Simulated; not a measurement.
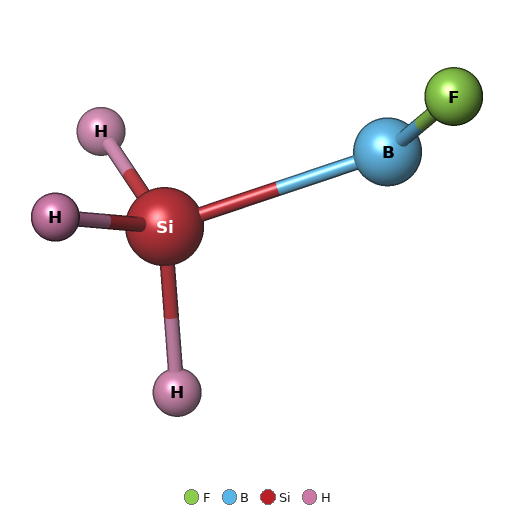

State: neutral, doublet. The computed structure is the end point of a PBE0-D4/def2-TZVP optimisation. No frequency run is at hand to confirm it as a minimum. Method: UKS r2SCAN-D4/def2-TZVPP.

What is the ⟨S²⟩ of the determinant?

Answer. 0.756.

The r2SCAN-D4/def2-TZVPP run behind this (6 atoms in its input) needed 5 s of wall time on 2 threads of Arm Neoverse V1. The host was shared with other jobs. The program was a development build.
